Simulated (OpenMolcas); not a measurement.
# A workflow on SiO2 (SMILES O=[Si]=O)

We compute the energy (UHF/STO-3G), then a single-point energy (CASSCF(2,2)/STO-3G), then the energy (CASPT2(2,2)/STO-3G), then the energy (SC-NEVPT2(2,2)/STO-3G), then a single-point energy (MRCI(2,2)/STO-3G) of SiO2. 

The results are computed with OpenMolcas 26.06.

3 further runs of the same task are left out: 1 for a known fault of the program, 2 that didn't finish.

## 1. The structure to begin with

SiO2 has 3 atoms, charge 0, and is taken as a singlet. As SMILES, `O=[Si]=O`. The O1–Si2 distance was set to 2.237 Å, away from the relaxed value.

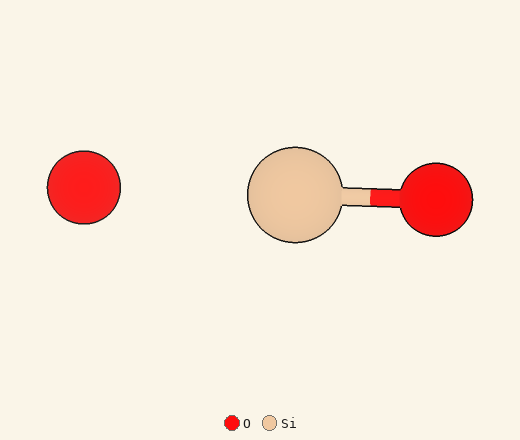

The structure, seen from a chosen angle (oxygen red, silicon light orange).

## 2. The energy at UHF/STO-3G (run 1)

File struct.xyz:

```xyz
3

O      1.037222     1.825736     0.770699
Si    -0.000730     0.000440    -0.000160
O     -0.690510    -1.217740    -0.513580
```

File step1.input:

```
&gateway
  baslib
  $CurrDir
  coord
  struct.xyz
  basis
  STO-3G
  group
  NoSym

&seward

&scf
  uhf
  scramble
  0.25
  prorbitals
  1 1
```

The basis set STO-3G is read from a file made from the Basis Set Exchange's data (not shown).

The run is started by

```bash
$ export MOLCAS_MEM=1860
$ pymolcas step1.input > step1.log
```

Output, shortened:

```text
--- Start Module: gateway ---
[...]
--- Stop Module: gateway /rc=_RC_ALL_IS_WELL_ ---
--- Start Module: seward ---
[...]
      Basis functions           19
--- Stop Module: seward /rc=_RC_ALL_IS_WELL_ ---
--- Start Module: scf ---
[...]
       Convergence after  69 Iterations
[...]
::    Total SCF energy                               -433.1349214390
[...]
      Total spin, S                                     0.5968529049
[...]
      Total electronic charge=   30.000000
      Total            charge=   -0.000000
[...]
      Dipole Moment (debye):
      Origin of the operator (angstrom)=    0.0921    0.1624    0.0685
                   X=  5.7597E-01               Y=  1.0182E+00               Z=  4.2896E-01           Total=  1.2460E+00
      Quadrupole Moment (debye*angstrom):
[...]
--- Stop Module: scf /rc=_RC_ALL_IS_WELL_ ---
[...]
```

Run time: 2.6 s. Hardware: 1 thread of Arm Neoverse V2, shared host; peak memory 0.37 GiB.

## 3. The energy at CASSCF(2,2)/STO-3G (run 2)

struct.xyz is that of step 2.

File step2.inp:

```
* O2Si CASSCF

&gateway
 baslib = $CurrDir
 coord = struct.xyz
 basis = STO-3G
 group = NoSym

&seward

&rasscf
 fileorb = $CurrDir/step1.UnaOrb
 spin = 1
 nactel = 2 0 0
 inactive = 14
 ras2 = 2
 orblisting = Nothing
 orbappear = Compact
```

The basis set STO-3G is read from a file made from the Basis Set Exchange's data (not shown).

The run is started by

```bash
$ export MOLCAS_MEM=1860
$ pymolcas step2.inp > step2.log
```

Output, shortened:

```text
--- Start Module: gateway ---
[...]
--- Stop Module: gateway /rc=_RC_ALL_IS_WELL_ ---
--- Start Module: seward ---
[...]
      Basis functions           19
--- Stop Module: seward /rc=_RC_ALL_IS_WELL_ ---
--- Start Module: rasscf ---
[...]
      Number of active orbitals                  2
[...]
      Spin quantum number                      0.0
[...]
      Active orbitals                            2
[...]
      Number of CSFs                             3
[...]
      Number of root(s) required                 1
[...]
      Convergence after 11 iterations
[...]
      printout of CI-coefficients larger than  0.05 for root  1
      energy=    -433.102022
      conf/sym  11     Coeff  Weight
             1  20   0.92679 0.85893
             3  02  -0.37559 0.14107
      Natural orbitals and occupation numbers for root  1
      sym 1:   1.717865   0.282135
      ************************************************************************************************************************
      *                                                    Final results                                                     *
[...]
::    RASSCF root number  1 Total energy:   -433.10202243
[...]
      Total electronic charge=   30.000000
      Total            charge=   -0.000000
[...]
      Dipole Moment (debye):
      Origin of the operator (angstrom)=    0.0921    0.1624    0.0685
                   X=  2.9622E-01               Y=  5.2734E-01               Z=  2.2139E-01           Total=  6.4409E-01
      Quadrupole Moment (debye*angstrom):
[...]
--- Stop Module: rasscf /rc=_RC_ALL_IS_WELL_ ---
[...]
```

Run time: 1.6 s. Hardware: 1 thread of Arm Neoverse V2, shared host; peak memory 0.37 GiB.

## 4. A single-point energy at CASPT2(2,2)/STO-3G (run 3)

struct.xyz is that of step 3.

File step3.input:

```
>>> EXPORT MOLCAS_PRINT=2
&GATEWAY
BASLIB=$CurrDir
COORD=struct.xyz
BASIS=STO-3G
GROUP=NoSym
&SEWARD
&RASSCF
FILEORB=$CurrDir/step2.RasOrb
SPIN=1
NACTEL=2 0 0
INACTIVE=14
RAS2=2
ORBLISTING=Nothing
ORBAPPEAR=Compact
&CASPT2
IMAGINARY=0.1
FROZEN=7
```

The basis set STO-3G is read from a file made from the Basis Set Exchange's data (not shown).

The run is started by

```bash
$ export MOLCAS_MEM=1860
$ pymolcas step3.input > step3.log
```

Output, shortened:

```text
--- Start Module: gateway ---
[...]
--- Stop Module: gateway /rc=_RC_ALL_IS_WELL_ ---
[...]
      Basis functions           19
[...]
--- Start Module: rasscf ---
[...]
      Number of active orbitals                  2
[...]
      Spin quantum number                      0.0
[...]
      Active orbitals                            2
[...]
      Number of CSFs                             3
[...]
      Number of root(s) required                 1
[...]
      Convergence after  4 iterations
[...]
      printout of CI-coefficients larger than  0.05 for root  1
      energy=    -433.102022
      conf/sym  11     Coeff  Weight
             1  20   0.92679 0.85893
             3  02  -0.37559 0.14107
      Natural orbitals and occupation numbers for root  1
      sym 1:   1.717869   0.282131
      ************************************************************************************************************************
      *                                                    Final results                                                     *
[...]
::    RASSCF root number  1 Total energy:   -433.10202243
[...]
      Total electronic charge=   30.000000
      Total            charge=   -0.000000
[...]
      Dipole Moment (debye):
      Origin of the operator (angstrom)=    0.0921    0.1624    0.0685
                   X=  2.9622E-01               Y=  5.2733E-01               Z=  2.2139E-01           Total=  6.4407E-01
      Quadrupole Moment (debye*angstrom):
[...]
--- Stop Module: rasscf /rc=_RC_ALL_IS_WELL_ ---
--- Start Module: caspt2 ---
[...]
 ###    WARNING: User changed nr of frozen orbitals.                         ###
 ###############################################################################
[...]
      E2 (Variational):          -0.1487217739
      Total energy:            -433.2507441995
[...]
      Reference weight:           0.90529
[...]
::    CASPT2 Root  1     Total energy:   -433.25074420
[...]
--- Stop Module: caspt2 /rc=_RC_ALL_IS_WELL_ ---
[...]
```

It took 1.5 s on 1 thread of Arm Neoverse V2, shared host; peak memory 0.36 GiB.

## 5. A single-point energy at SC-NEVPT2(2,2)/STO-3G (run 4)

struct.xyz is that of step 4.

File step4.input:

```
* O2Si NEVPT2
&GATEWAY
BasLib=$CurrDir
Coord=struct.xyz
Basis=STO-3G
Group=NoSym
&SEWARD
&RASSCF
FileOrb=$CurrDir/step2.RasOrb
Spin=1
Nactel=2 0 0
Inactive=14
Ras2=2
OrbListing=Nothing
OrbAppear=Compact
&CASPT2
SC-NEVPT2
Frozen=7
```

The basis set STO-3G is read from a file made from the Basis Set Exchange's data (not shown).

The run is started by

```bash
$ export MOLCAS_MEM=1860
$ pymolcas step4.input > step4.log
```

Output, shortened:

```text
--- Start Module: gateway ---
[...]
--- Stop Module: gateway /rc=_RC_ALL_IS_WELL_ ---
[...]
      Basis functions           19
[...]
--- Start Module: rasscf ---
[...]
      Number of active orbitals                  2
[...]
      Spin quantum number                      0.0
[...]
      Active orbitals                            2
[...]
      Number of CSFs                             3
[...]
      Number of root(s) required                 1
[...]
      Convergence after  4 iterations
[...]
      printout of CI-coefficients larger than  0.05 for root  1
      energy=    -433.102022
      conf/sym  11     Coeff  Weight
             1  20   0.92679 0.85893
             3  02  -0.37559 0.14107
      Natural orbitals and occupation numbers for root  1
      sym 1:   1.717869   0.282131
      ************************************************************************************************************************
      *                                                    Final results                                                     *
[...]
::    RASSCF root number  1 Total energy:   -433.10202243
[...]
      Total electronic charge=   30.000000
      Total            charge=   -0.000000
[...]
      Dipole Moment (debye):
      Origin of the operator (angstrom)=    0.0921    0.1624    0.0685
                   X=  2.9622E-01               Y=  5.2733E-01               Z=  2.2139E-01           Total=  6.4407E-01
      Quadrupole Moment (debye*angstrom):
[...]
--- Stop Module: rasscf /rc=_RC_ALL_IS_WELL_ ---
--- Start Module: caspt2 ---
[...]
 ###    WARNING: User changed nr of frozen orbitals.                         ###
 ###############################################################################
[...]
      E2 (Variational):          -0.1441261260
[...]
      E2 (Variational):          -0.1441200663
      Total energy:            -433.2461424919
[...]
      Reference weight:           0.90870
[...]
::    SC-NEVPT2 Root  1     Total energy:   -433.24614249
[...]
--- Stop Module: caspt2 /rc=_RC_ALL_IS_WELL_ ---
[...]
```

Wall time 1.5 s (1 thread of Arm Neoverse V2, shared host); peak memory 0.37 GiB.

## 6. A single-point energy at MRCI(2,2)/STO-3G (run 5)

struct.xyz is that of step 5.

File step5.input:

```
&GATEWAY
  BasLib
  $CurrDir
  Coord
  struct.xyz
  Basis
  STO-3G
  Group
  NoSym

&SEWARD

&RASSCF
  FileOrb
  $CurrDir/step2.RasOrb
  Spin
  1
  Nactel
  2 0 0
  Inactive
  14
  Ras2
  2
  OrbListing
  Nothing
  OrbAppear
  Compact

&MOTRA
  LumOrb
  Frozen
  7

&GUGA
  Electrons
  16
  Spin
  1
  Inactive
  7
  Active
  2
  CIAll
  1

&MRCI
  SDCI
```

The basis set STO-3G is read from a file made from the Basis Set Exchange's data (not shown).

The run is started by

```bash
$ export MOLCAS_MEM=1860
$ pymolcas step5.input > step5.log
```

Output, shortened:

```text
--- Start Module: gateway ---
[...]
--- Stop Module: gateway /rc=_RC_ALL_IS_WELL_ ---
[...]
      Basis functions           19
[...]
      Number of active orbitals                  2
[...]
      Spin quantum number                      0.0
[...]
      Active orbitals                            2
[...]
      Number of CSFs                             3
[...]
      Number of root(s) required                 1
[...]
      Convergence after  4 iterations
[...]
      printout of CI-coefficients larger than  0.05 for root  1
      energy=    -433.102022
      conf/sym  11     Coeff  Weight
             1  20   0.92679 0.85893
             3  02  -0.37559 0.14107
      Natural orbitals and occupation numbers for root  1
      sym 1:   1.717869   0.282131
      ************************************************************************************************************************
      *                                                    Final results                                                     *
[...]
::    RASSCF root number  1 Total energy:   -433.10202243
[...]
      Dipole Moment (debye):
      Origin of the operator (angstrom)=    0.0921    0.1624    0.0685
                   X=  2.9622E-01               Y=  5.2733E-01               Z=  2.2139E-01           Total=  6.4407E-01
      Quadrupole Moment (debye*angstrom):
[...]
      *** WARNING: Default frozen orbitals is overwritten by user input.
      *** Default values:   4
[...]
--- Start Module: guga ---
[...]
--- Stop Module: guga /rc=_RC_ALL_IS_WELL_ ---
--- Start Module: mrci ---
[...]
       (But an ACPF correction will be computed)
       USE THE DEFAULT ACPF G-VALUE GFAC=  0.12500000000000000
[...]
                      CI ENERGY:  -433.24165914
[...]
                ACPF CORRECTION:    -0.01641715
[...]
      Total electronic charge=   30.000000
      Total            charge=   -0.000000
[...]
     ACPF CORRECTION:     -0.01641715
[...]
  CI State   1     Total energy:   -433.24165914     QDav:     -0.01908297     QACPF:     -0.01641715
[...]
--- Stop Module: mrci /rc=_RC_ALL_IS_WELL_ ---
[...]
```

Run time: 1.7 s. Hardware: 1 thread of Arm Neoverse V2, shared host; peak memory 0.37 GiB.

## 7. What came out

| quantity | value |
| --- | --- |
| run 1, UHF/STO-3G: total energy | -433.13492 Eh |
| run 1, UHF/STO-3G: dipole moment | 1.25 D |
| run 1, UHF/STO-3G: HOMO energy | -7.38 eV |
| run 1, UHF/STO-3G: LUMO energy | 7.63 eV |
| run 1, UHF/STO-3G: HOMO–LUMO gap | 15.01 eV |
| run 1, UHF/STO-3G: ⟨S²⟩ | 0.953 |
| run 2, CASSCF(2,2)/STO-3G: total energy | -433.10202 Eh |
| run 2, CASSCF(2,2)/STO-3G: dipole moment (CASSCF density) | 0.64 D |
| run 3, CASPT2(2,2)/STO-3G: total energy | -433.25074 Eh |
| run 3, CASPT2(2,2)/STO-3G: dipole moment (CASSCF density) | 0.64 D |
| run 4, SC-NEVPT2(2,2)/STO-3G: total energy | -433.24614 Eh |
| run 4, SC-NEVPT2(2,2)/STO-3G: dipole moment (CASSCF density) | 0.64 D |
| run 5, MRCI(2,2)/STO-3G: total energy | -433.24166 Eh |
| run 5, MRCI(2,2)/STO-3G: dipole moment (CASSCF density) | 0.64 D |

What this shows: ⟨S²⟩ (run 1, UHF/STO-3G) is 0.95 where a pure singlet has 0.00: the reference is spin-contaminated. Mulliken charges (run 1, UHF/STO-3G) run from -0.49 on O3 to +0.56 on Si2; they depend strongly on the basis. Mulliken charges (run 3, CASPT2(2,2)/STO-3G) of the CASSCF density run from -0.48 on O3 to +0.59 on Si2. Mulliken charges (run 4, SC-NEVPT2(2,2)/STO-3G) of the CASSCF density run from -0.48 on O3 to +0.59 on Si2; they depend strongly on the basis. Mulliken charges (run 5, MRCI(2,2)/STO-3G) of the CASSCF density run from -0.48 on O3 to +0.59 on Si2.
